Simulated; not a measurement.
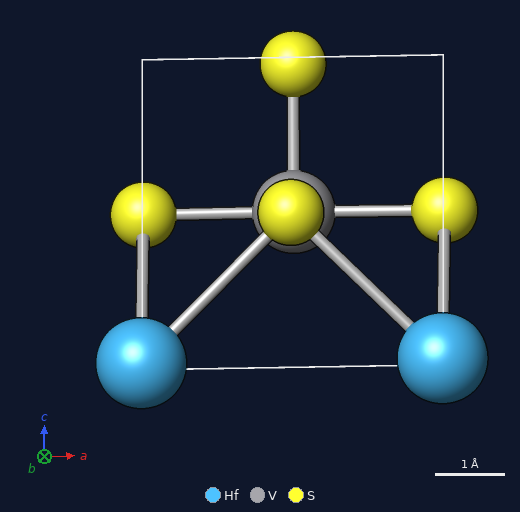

Starting structure of solid HfVS$_{3}$ (built on the cubic perovskite type) (coarse preliminary run). Style: ball-and-stick. Shown: the cell of the calculation, along the b axis.

The calculation used DFT PBE, scalar-relativistic, plane waves, PAW.

Input
```yaml
crystal:
  lattice:
    - [4.401843326, -0.1287464733, 0.0347378844]
    - [-0.1287464733, 4.4679898926, 0.045005546]
    - [0.0347378844, 0.045005546, 4.5228973156]
  atoms:
    - { symbol: Hf, position: [-0.0028995568, 1.0087267106, 0.0214247951], spin: 0.55 }
    - { symbol: V, position: [0.5034765095, 0.5090674878, 0.5015202216], spin: 1.22 }
    - { symbol: S, position: [0.0044391309, 0.4891724006, 0.4989306805] }
    - { symbol: S, position: [0.4938761322, -0.000258636, 0.499778895] }
    - { symbol: S, position: [0.5011077843, 0.4932920371, -0.0216545922] }
basis:
  ecutwfc: 420
kpoints:
  mp_grid: { grid: [6, 6, 6] }
hamiltonian:
  xc: pbe
scf:
  occupations: { method: gaussian, width: 0.1 }
output:
  forces: true
  stress: true
  eigenvalues: true
  populations: true
magnetization:
  spin_polarized: true
relax:
  adjacent_minimum: "off"
  f_tol: 0.015
  max_steps: 120
  cell: { stress_tol: 0.15 }
```

Command:
```bash
dft run input.yaml --threads 1 --pin off --max-ram 2560MiB --backend cpu --events-out ev --progress --plain --runs-dir out
```

Where does the relaxation end?

Over 15 accepted moves (17 points after the start) the energy falls by 859 meV per atom. Largest force component: 1.8 eV/Å at the start, 0.0043 eV/Å at the end. The pressure goes from 4.49 to 0.03 GPa. At 2 points the geometry stayed and the basis and grid were re-selected for the new cell (energy shift of 6.0 meV per atom at most each time). Hf1 moves most relative to the cell: 1.05 Å along [−1 1 1]. By element the largest moves are Hf 1.05 Å, S 0.90 Å, V 0.29 Å. Cell: a 4.404 → 4.665 Å (+5.9 %), b 4.470 → 4.665 Å (+4.4 %), c 4.523 → 4.665 Å (+3.1 %), α 88.9° → 79.4°, β 89.1° → 100.6°, γ 93.3° → 100.6°. Volume +9.0 %. Some distances before and after: Hf1–S4 3.196 → 4.998 Å, Hf1–S5 3.297 → 4.998 Å, Hf1–S3 3.347 → 4.998 Å, Hf1–S5 (another image) 3.012 → 4.101 Å. Near contacts open, among them: Hf1–S3 (3.14 → 4.10 Å), Hf1–S3 (3.35 → 5.00 Å), Hf1–S4 (3.20 → 5.00 Å), Hf1–S5 (3.01 → 4.10 Å). Among the angles between lasting bonds that change: S3–V2–S5 88.6° → 129.5°, S4–Hf1–S4 91.0° → 131.9°, Hf1–S5–Hf1 91.1° → 131.9°. The space group (tolerance 0.01 Å) goes from P1 (No. 1) to R3 (No. 146).

Step by step:

```csv
step,"E − E(0), meV/atom","largest force component, eV/Å","pressure, GPa","volume, Å³/atom",note
0,0.00,1.8493,4.49,17.773,
1,-119.23,1.5253,2.56,18.329,
2,-245.74,1.4327,2.92,18.664,
3,-341.96,0.6341,5.21,19.101,
4,-430.59,0.7579,-1.50,21.395,
5,-487.03,0.6535,0.13,21.675,
6,-510.62,0.7904,0.20,21.925,
7,-559.00,0.5157,0.50,21.435,
8,-610.77,0.5385,-1.10,21.529,
9,-676.67,0.5675,-2.48,21.191,
10,-757.30,0.5429,-2.81,20.573,
11,-834.25,0.5378,0.33,19.405,
12,-851.67,0.0427,-0.40,19.397,
13,-852.10,0.0491,0.19,19.285,
14,-852.31,0.0070,-0.01,19.309,
15,-858.32,0.0092,0.45,19.309,"same geometry, new basis"
16,-858.78,0.0042,0.03,19.375,
17,-858.79,0.0043,0.03,19.375,"same geometry, new basis"
```

The structure at the end:

```
Hf V S
1.0
     4.62856   -0.40797   -0.41338
    -0.42168    4.62705    0.41961
    -0.41694    0.40946    4.62824
Hf V S
1 1 3
Direct
  0.87826 0.12175 0.12173
  0.52799 0.47201 0.47203
  0.02291 0.32046 0.60868
  0.39128 0.97707 0.32047
  0.67956 0.60871 0.97709
```

The end point in the same view:

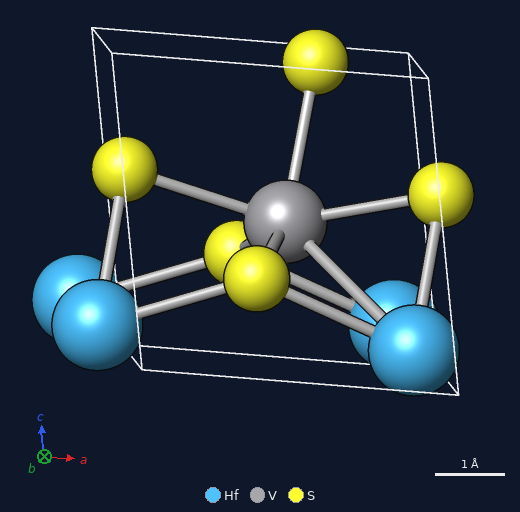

Time and hardware: the PBE cell relaxation behind this (5 atoms in its input) took 8.2 min (wall time) on one thread of AMD EPYC 9R45 (Zen 5), with a peak memory of 0.86 GiB. The host was shared, and the program was a development build.
